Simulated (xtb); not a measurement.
Run report: C2H6Cr, geometry relaxation (part 1 of 3)

- system: C2H6Cr, multiplicity 5
- method: GFN1-xTB (xtb 6.7.1 later snapshot)

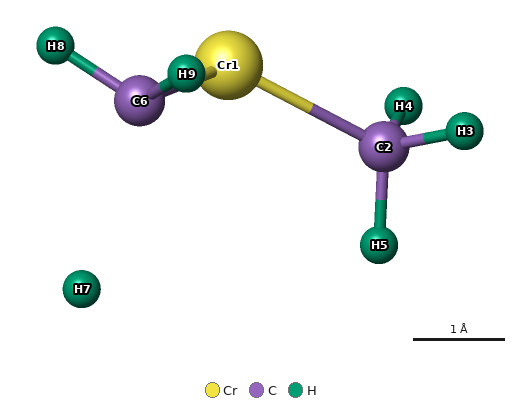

The structure as given in the input (ball-and-stick view, seen at a tilt; atoms are numbered from 1 in the order of the input). Sticks mark near contacts. Bond lengths as drawn: C–Cr 2.03 Å and C–H 1.09 to 1.11 Å.

### Input file (geo.gen)
```
9 C
 Cr C H
   1  1      1.80534900      0.04931000      0.19296600
   2  2      0.97166900      0.45941000      1.99283600
   3  3      0.81436900      1.51692000      2.22661600
   4  3      1.70000900      0.08056000      2.73566600
   5  3      0.02259900     -0.04155000      2.20895600
   6  2      0.97236900      0.45074000     -1.60913400
   7  3     -0.98795000     -0.44651000     -1.99295000
   8  3      1.66755900      0.00954000     -2.35063400
   9  3      0.87521900      1.51055000     -1.86906400
```

### File .CHRG
```
0
```

### File .UHF
```
4
```

Run on 1 thread of Arm Neoverse V2, 24 GiB of memory available, shared host.

Launched with:
```bash
xtb --gfn 1 -o loose --wbo -- geo.gen > out.txt 2> xtb.err
```

### What the program printed
```
* xtb version 6.7.1
   ID    Z sym.   atoms
    1   24 Cr     1
    2    6 C      2, 6
    3    1 H      3-5, 7-9

           -------------------------------------------------
          |                Calculation Setup                |
           -------------------------------------------------

          program call               : xtb --gfn 1 -o loose --wbo -- geo.gen
          coordinate file            : geo.gen
          omp threads                :                     1

molecular fragmentation (1/2 indicates fragments):
111111211
# atoms in fragment 1/2:     8     1
 fragment masses (1/2) :       81.06        1.01
CMA distance (Bohr)    :   6.421
constraining FC (au)   :  0.0500

           -------------------------------------------------
          |                 G F N 1 - x T B                 |
           -------------------------------------------------

      * Hamiltonian:
        H0-scaling (s, p, d)           1.850000    2.250000    2.000000
        zeta-weighting                 0.000000
      * Dispersion:
        s8                             2.400000
        a1                             0.630000
        a2                             5.000000
        s9                             0.000000
      * Repulsion:
        kExp                           1.500000
        rExp                           1.000000
      * Coulomb:
        alpha                          2.000000
        third order                    atomic
        anisotropic                    false
      * Halogen bond correction:
        rad-scale                      1.300000
        damping                        0.440000

          ...................................................
          :                      SETUP                      :
          :.................................................:
          :  # basis functions                  30          :
          :  # atomic orbitals                  29          :
          :  # shells                           19          :
          :  # electrons                        20          :
          :  # halogen bonds                     0          :
          :  max. iterations                   250          :
          :  Hamiltonian                  GFN1-xTB          :
          :  restarted?                      false          :
          :  GBSA solvation                  false          :
          :  PC potential                    false          :
          :  electronic temp.          300.0000000     K    :
          :  accuracy                    1.0000000          :
          :  -> integral cutoff          0.2500000E+02      :
          :  -> integral neglect         0.1000000E-07      :
          :  -> SCF convergence          0.1000000E-05 Eh   :
          :  -> wf. convergence          0.2000000E-04 e    :
          :  Broyden damping             0.4000000          :
          :  net charge                          0          :
          :  unpaired electrons                  4          :
          ...................................................

 iter      E             dE          RMSdq      gap      omega  full diag
   1     -8.9114800 -0.891148E+01  0.958E+00    1.23       0.0  T
   2     -8.2466171  0.664863E+00  0.868E+00    0.08       1.0  T
   3     -8.3318080 -0.851909E-01  0.911E+00    1.10       1.0  T
   4     -8.7045040 -0.372696E+00  0.457E+00    0.22       1.0  T
   5     -9.0725624 -0.368058E+00  0.105E+00    0.69       1.0  T
   6     -9.0840870 -0.115246E-01  0.473E-01    0.83       1.0  T
   7     -9.0853533 -0.126631E-02  0.276E-01    0.87       1.0  T
   8     -9.0861585 -0.805217E-03  0.115E-01    0.88       1.0  T
   9     -9.0863304 -0.171821E-03  0.167E-02    0.88       2.0  T
  10     -9.0863322 -0.180106E-05  0.357E-03    0.88       9.3  T
  11     -9.0863322 -0.814858E-07  0.296E-03    0.88      11.2  T
  12     -9.0863323 -0.745250E-07  0.297E-04    0.88     112.3  T
  13     -9.0863323 -0.585709E-09  0.192E-04    0.88     173.3  T
  14     -9.0863323 -0.309742E-09  0.452E-05    0.88     738.0  T

   *** convergence criteria satisfied after 14 iterations ***

         #    Occupation            Energy/Eh            Energy/eV
      -------------------------------------------------------------
         1        2.0000           -0.6147469             -16.7281
       ...           ...                  ...                  ...
         6        2.0000           -0.4460378             -12.1373
         7        2.0000           -0.4239754             -11.5370
         8        2.0000           -0.4132189             -11.2443
         9        1.0000           -0.3657549              -9.9527
        10        1.0000           -0.3641099              -9.9079
        11        1.0000           -0.3631656              -9.8822
        12        1.0000           -0.3561195              -9.6905 (HOMO)
        13                         -0.3236865              -8.8080 (LUMO)
        14                         -0.3212060              -8.7405
        15                         -0.2363700              -6.4320
        16                         -0.1712855              -4.6609
        17                         -0.1236049              -3.3635
       ...                                ...                  ...
        29                          0.6820533              18.5596
      -------------------------------------------------------------
                  HL-Gap            0.0324330 Eh            0.8825 eV
             Fermi-level           -0.3647630 Eh           -9.9257 eV

 SCC (total)                   0 d,  0 h,  0 min,  0.005 sec
 SCC setup                      ...        0 min,  0.000 sec (  1.387%)
 Dispersion                     ...        0 min,  0.000 sec (  0.664%)
 classical contributions        ...        0 min,  0.000 sec (  0.123%)
 integral evaluation            ...        0 min,  0.001 sec ( 20.405%)
 iterations                     ...        0 min,  0.002 sec ( 41.151%)
 molecular gradient             ...        0 min,  0.002 sec ( 33.996%)
 printout                       ...        0 min,  0.000 sec (  2.027%)

         :::::::::::::::::::::::::::::::::::::::::::::::::::::
         ::                     SUMMARY                     ::
         :::::::::::::::::::::::::::::::::::::::::::::::::::::
         :: total energy              -9.000819302412 Eh    ::
         :: gradient norm              0.062717076491 Eh/a0 ::
         :: HOMO-LUMO gap              0.882547623254 eV    ::
         ::.................................................::
         :: SCC energy                -9.086332317105 Eh    ::
         :: -> electrostatic           0.016218228337 Eh    ::
         :: repulsion energy           0.087906655812 Eh    ::
         :: dispersion energy         -0.002393641119 Eh    ::
         :: halogen bond corr.         0.000000000000 Eh    ::
         :: add. restraining           0.000000000000 Eh    ::
         :: total charge              -0.000000000005 e     ::
         :::::::::::::::::::::::::::::::::::::::::::::::::::::

      -----------------------------------------------------------
     |                   =====================                   |
     |                        A N C O P T                        |
     |                   =====================                   |
     |               Approximate Normal Coordinate               |
     |                Rational Function Optimizer                |
      -----------------------------------------------------------

          ...................................................
          :                      SETUP                      :
          :.................................................:
          :   optimization level             loose          :
          :   max. optcycles                   200          :
          :   ANC micro-cycles                  20          :
          :   degrees of freedom                21          :
          :.................................................:
          :   RF solver                   davidson          :
          :   write xtbopt.log                true          :
          :   linear?                        false          :
          :   energy convergence         0.5000000E-04 Eh   :
          :   grad. convergence          0.4000000E-02 Eh/α :
          :   maximum RF displ.          1.0000000          :
          :   Hlow (freq-cutoff)         0.1000000E-01      :
          :   Hmax (freq-cutoff)         5.0000000          :
          :   S6 in model hess.         20.0000000          :
          ...................................................

generating ANC from exact Hessian ...
Using Lindh-Hessian (1995)
 Shifting diagonal of input Hessian by    9.7542432843697614E-003
 Lowest  eigenvalues of input Hessian
    0.000000    0.000000    0.000000    0.000000    0.000000    0.000000
    0.010000    0.010227    0.010432    0.010961    0.011215    0.012014
    0.025219    0.029419    0.037254    0.046633    0.092557    0.110434
 Highest eigenvalues
    0.368916    0.765690    0.806701    0.965355    1.011492    1.026940

........................................................................
.............................. CYCLE    1 ..............................
........................................................................

 iter      E             dE          RMSdq      gap      omega  full diag
   1     -9.0863323 -0.908633E+01  0.953E-06    0.88       0.0  T
   2     -9.0863323  0.171774E-11  0.137E-05    0.88    2436.5  T
   3     -9.0863323 -0.211386E-11  0.525E-06    0.88    6347.7  T
     SCC iter.                  ...        0 min,  0.001 sec
     gradient                   ...        0 min,  0.002 sec
 * total energy  :    -9.0008193 Eh     change       -0.1742251E-10 Eh
   gradient norm :     0.0627170 Eh/α   predicted     0.0000000E+00 (-100.00%)
   displ. norm   :     0.9050127 α      lambda       -0.5360944E-01
   maximum displ.:     0.8941237 α      in ANC's #3, #7, #2, ...

........................................................................
.............................. CYCLE    2 ..............................
........................................................................

 iter      E             dE          RMSdq      gap      omega  full diag
   1     -9.1567291 -0.915673E+01  0.530E-01    0.92       0.0  T
   2     -9.1569882 -0.259123E-03  0.339E-01    0.87       1.0  T
   3     -9.1575662 -0.578027E-03  0.284E-01    0.93       1.0  T
   4     -9.1585508 -0.984586E-03  0.649E-02    0.91       1.0  T
   5     -9.1585574 -0.660763E-05  0.539E-03    0.90       6.2  T
   6     -9.1585575 -0.495583E-07  0.390E-03    0.90       8.6  T
   7     -9.1585575 -0.661032E-07  0.142E-03    0.90      23.5  T
   8     -9.1585575 -0.199501E-07  0.359E-04    0.90      93.0  T
   9     -9.1585575 -0.941926E-09  0.229E-05    0.90    1455.3  T
  10     -9.1585575 -0.233591E-11  0.641E-06    0.90    5198.1  T
     SCC iter.                  ...        0 min,  0.001 sec
     gradient                   ...        0 min,  0.002 sec
 * total energy  :    -9.0719263 Eh     change       -0.7110701E-01 Eh
   gradient norm :     0.1034295 Eh/α   predicted    -0.4875908E-01 ( -31.43%)
   displ. norm   :     0.9309375 α      lambda       -0.9389329E-01
   maximum displ.:     0.8942990 α      in ANC's #3, #7, #9, ...

........................................................................
.............................. CYCLE    3 ..............................
........................................................................

 iter      E             dE          RMSdq      gap      omega  full diag
   1     -9.2450604 -0.924506E+01  0.611E-01    0.94       0.0  T
   2     -9.2450671 -0.668232E-05  0.388E-01    0.91       1.0  T
   3     -9.2430581  0.200897E-02  0.409E-01    0.98       1.0  T
   4     -9.2453753 -0.231720E-02  0.363E-02    0.93       1.0  T
   5     -9.2453770 -0.169101E-05  0.119E-02    0.93       2.8  T
   6     -9.2453779 -0.940162E-06  0.380E-03    0.93       8.8  T
   7     -9.2453780 -0.886135E-07  0.120E-03    0.93      27.9  T
   8     -9.2453780 -0.149293E-07  0.368E-04    0.93      90.6  T
   9     -9.2453780 -0.111474E-08  0.321E-05    0.93    1039.3  T
  10     -9.2453780 -0.369660E-11  0.994E-06    0.93    3353.4  T
     SCC iter.                  ...        0 min,  0.001 sec
     gradient                   ...        0 min,  0.002 sec
 * total energy  :    -9.1340477 Eh     change       -0.6212139E-01 Eh
   gradient norm :     0.1123144 Eh/α   predicted    -0.8763275E-01 (  41.07%)
   displ. norm   :     0.4217520 α      lambda       -0.4082352E-01
   maximum displ.:     0.2102071 α      in ANC's #10, #9, #3, ...

........................................................................
.............................. CYCLE    4 ..............................
........................................................................
```

Timing: the xtb run behind this (9 atoms in its input) took 0.07 s (wall time) on one thread of Arm Neoverse V2. The machine was shared with other jobs.
